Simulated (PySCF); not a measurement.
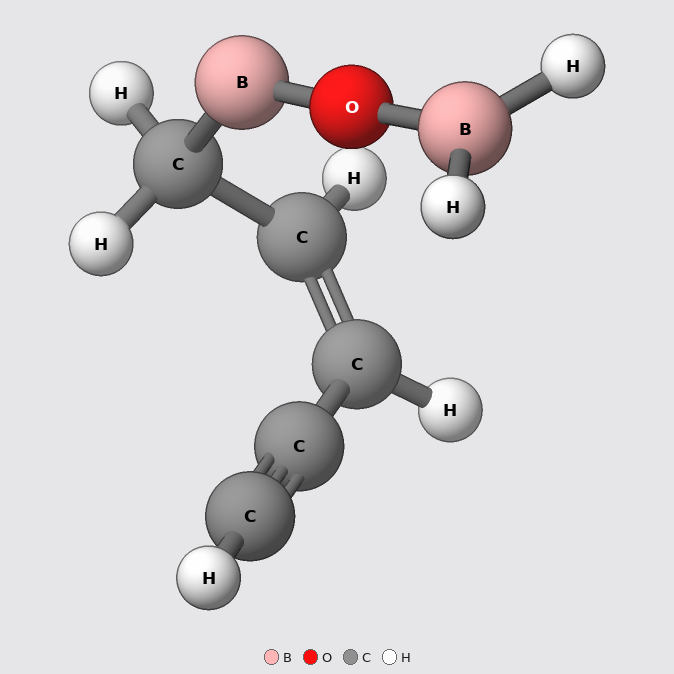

The species is neutral and a spin doublet. Computed geometry: GFN2-xTB optimisation. No frequency run is at hand to confirm it as a minimum. Properties computed with UKS B3LYP, pcH-1 on B C H O, non-relativistic (PySCF 2.14.0).

Computed properties:

The species is C5H7B2O (`BO[B]C/C=C\C#C`).
- ⟨S²⟩ of the determinant: 0.754
- isotropic g value: 2.00167

The geometry is semi-empirical. Around B such bond lengths and angles can be off by a tenth of an ångström or more and by several degrees, and values that hang on the shape move with them.

The PySCF run behind this (15 atoms in its input) took 35 s on one thread of AMD EPYC 9B45, with a peak memory of 1 GiB. The host was shared with other jobs.
